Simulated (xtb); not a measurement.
**GFN1-xTB run of C3H11AsGe (SMILES C[CH](C)[GeH2][AsH2])**

We compute a geometry optimisation of C3H11AsGe. 

The calculation is run with xtb 6.7.1.

1 further run of the same task is left out (set aside as unsound or not needed).

## Step 1: The structure to begin with

C3H11AsGe has 16 atoms, charge 0, and is taken as a singlet. As SMILES, `C[CH](C)[GeH2][AsH2]`. All atoms were displaced at random from a relaxed shape. The run starts from this shape.

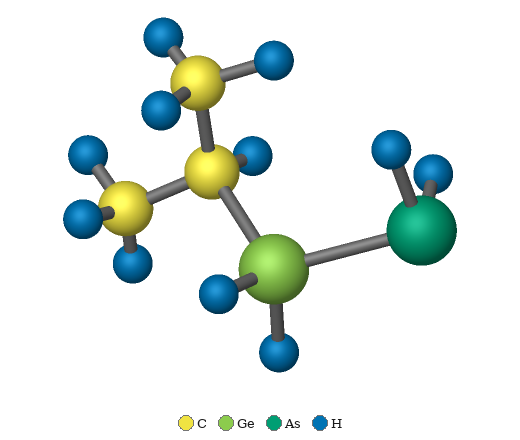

The structure, seen from a chosen angle (carbon yellow, germanium green, arsenic teal, hydrogen blue).

## Step 2: A structure relaxation at GFN1-xTB

.CHRG

```
0
```

.UHF

```
0
```

xtb.inp

```
$opt
   hessian=old
$end
```

start.xyz

```xyz
16
C3H11AsGe
C      0.47250000     1.50748000     0.32440000
C      0.47869000    -0.06461000     0.48297000
C      1.82591000    -0.63412000     0.18133000
Ge    -0.91575000    -0.95772000    -0.81840000
As    -3.16255000    -0.40982000    -0.26985000
H      1.19865000     1.94263000     0.89403000
H      0.62558000     1.60152000    -0.82670000
H     -0.72132000     1.87743000     0.52807000
H      0.23770000    -0.29277000     1.52532000
H      2.61526000    -0.10739000     0.81923000
H      1.91897000    -1.68839000     0.42581000
H      2.10924000    -0.34667000    -0.81301000
H     -0.52558000    -0.77600000    -2.10508000
H     -0.71365000    -2.52371000    -0.51807000
H     -2.95539000     1.09264000    -0.58808000
H     -2.84641000    -0.17540000     1.13574000
```

Command:

```sh
$ xtb start.xyz --gfn 1 -o normal -I xtb.inp > xtb.out
```

What it wrote:

```text
* xtb version 6.7.1
[...]
          :  # basis functions                  54          :
[...]
          :  # electrons                        32          :
[...]
          :  Hamiltonian                  GFN1-xTB          :
[...]
          :  net charge                          0          :
          :  unpaired electrons                  0          :
[...]
   *** convergence criteria satisfied after 12 iterations ***
[...]
   *** GEOMETRY OPTIMIZATION CONVERGED AFTER 11 ITERATIONS ***
[...]
   *** convergence criteria satisfied after 3 iterations ***
[...]
         ::                     SUMMARY                     ::
         :::::::::::::::::::::::::::::::::::::::::::::::::::::
         :: total energy             -16.321062438134 Eh    ::
         :: gradient norm              0.000914882084 Eh/a0 ::
         :: HOMO-LUMO gap              4.874123751972 eV    ::
         ::.................................................::
         :: SCC energy               -16.490028033193 Eh    ::
         :: -> electrostatic           0.015366052484 Eh    ::
         :: repulsion energy           0.175644313898 Eh    ::
         :: dispersion energy         -0.006678718839 Eh    ::
         :: halogen bond corr.         0.000000000000 Eh    ::
         :: add. restraining           0.000000000000 Eh    ::
         :: total charge               0.000000000000 e     ::
         :::::::::::::::::::::::::::::::::::::::::::::::::::::
[...]
        16        2.0000           -0.4111712             -11.1885 (HOMO)
        17                         -0.2320505              -6.3144 (LUMO)
[...]
     #   Z sym  total        # sym  WBO       # sym  WBO       # sym  WBO
 ---------------------------------------------------------------------------
     1   6 C    3.998 --     2 C    1.017     6 H    0.984     7 H    0.977
                             8 H    0.973
     2   6 C    3.982 --     1 C    1.017     3 C    1.014     9 H    0.955
                             4 Ge   0.900
     3   6 C    3.998 --     2 C    1.014    10 H    0.984    12 H    0.978
                            11 H    0.973
     4  32 Ge   4.126 --     5 As   1.099    14 H    0.925    13 H    0.924
                             2 C    0.900
     5  33 As   3.063 --     4 Ge   1.099    16 H    0.925    15 H    0.923
     6   1 H    1.006 --     1 C    0.984
     7   1 H    1.004 --     1 C    0.977
     8   1 H    1.007 --     1 C    0.973
     9   1 H    1.006 --     2 C    0.955
[...]
          | TOTAL ENERGY              -16.321062438134 Eh   |
          | GRADIENT NORM               0.000914882084 Eh/α |
          | HOMO-LUMO GAP               4.874123751972 eV   |
           -------------------------------------------------
[...]
```

Standard error:

```text
normal termination of xtb
```

It also wrote xtbopt.xyz:

```text
16
 energy: -16.321062438134 gnorm: 0.000914882084 xtb: 6.7.1
C            0.42357686742475        1.45706053582231        0.25993174756095
C            0.45332946381637       -0.05950142526706        0.44283743095591
C            1.86065082057814       -0.60509552773731        0.19766190582793
Ge          -0.91021732106930       -0.97545359831618       -0.69709543907220
As          -3.16164653654561       -0.41890863972222       -0.28724607301328
H            1.16775694681016        1.93603707279021        0.89780559930192
H            0.63635657230046        1.73029506139842       -0.77677071422747
H           -0.55717394778707        1.86207288370544        0.52506286694626
H            0.19129823645723       -0.27274446287955        1.49111624815521
H            2.57585180528408       -0.12658865301566        0.86984842941501
H            1.89057078227393       -1.68316675572699        0.37567779254418
H            2.17949635891462       -0.42191155925659       -0.83017926578179
H           -0.55261191897738       -0.77583600569984       -2.13429607849188
H           -0.71593180981778       -2.44596292689083       -0.51639170551688
H           -2.94521403471531        1.02185510671245       -0.59946041534782
H           -2.89424228494733       -0.17705110591662        1.15920767074390
```

Run time: 0.31 s. Hardware: 1 thread of Intel Xeon at 2.70GHz, shared host.

Steps, from the record of the run:

```csv
step,energy from the first frame kept (eV)
0,0.0000
1,-1.0643
2,-1.1700
3,-1.2003
4,-1.2019
5,-1.2041
6,-1.2043
7,-1.2048
8,-1.2048
9,-1.2050
10,-1.2050
```

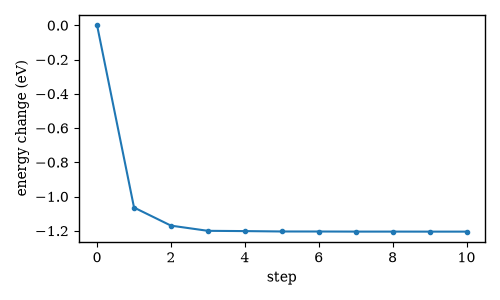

Energy along the run.

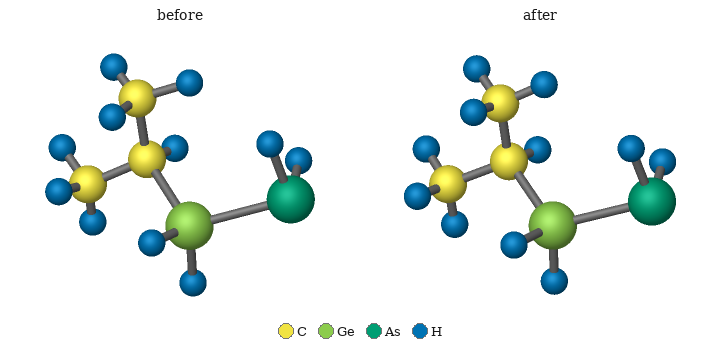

Before and after, at one scale.

After the run. Bond lengths: C1–C2 1.528 Å, C2–C3 1.529 Å, C2–Ge4 1.999 Å, Ge4–As5 2.355 Å, C1–H6 1.091 Å, C1–H7 1.093 Å, C1–H8 1.094 Å, C2–H9 1.101 Å, C3–H10 1.092 Å, C3–H11 1.093 Å, C3–H12 1.092 Å, Ge4–H13 1.494 Å, Ge4–H14 1.494 Å, As5–H15 1.490 Å, As5–H16 1.491 Å. Some angles: C1–C2–C3 110.7°, C1–C2–Ge4 111.9°, C3–C2–Ge4 111.9°, C2–Ge4–As5 116.4°, C1–C2–H9 107.5°, C3–C2–H9 107.6°, Ge4–C2–H9 107.0°, C2–C1–H6 110.6°, C2–C1–H7 111.0°, C2–C1–H8 110.9°.

## Step 3: Results

At GFN1-xTB:

```
               quantity          value
total energy at the end   -16.32106 Eh
          dipole moment         1.71 D
            HOMO energy      -11.19 eV
            LUMO energy       -6.31 eV
          HOMO–LUMO gap        4.87 eV
      dispersion energy  -17.53 kJ/mol
```

In words: At the final geometry: Bond lengths: C1–C2 1.528 Å, C2–C3 1.529 Å, C2–Ge4 1.999 Å, Ge4–As5 2.355 Å, C1–H6 1.091 Å, C1–H7 1.093 Å, C1–H8 1.094 Å, C2–H9 1.101 Å, C3–H10 1.092 Å, C3–H11 1.093 Å, C3–H12 1.092 Å, Ge4–H13 1.494 Å, Ge4–H14 1.494 Å, As5–H15 1.490 Å, As5–H16 1.491 Å. Some angles: C1–C2–C3 110.7°, C1–C2–Ge4 111.9°, C3–C2–Ge4 111.9°, C2–Ge4–As5 116.4°, C1–C2–H9 107.5°, C3–C2–H9 107.6°, Ge4–C2–H9 107.0°, C2–C1–H6 110.6°, C2–C1–H7 111.0°, C2–C1–H8 110.9°. The optimisation took 11 steps and changed the energy by -1.205 eV. Mulliken charges run from -0.08 on C1 to +0.09 on As5.
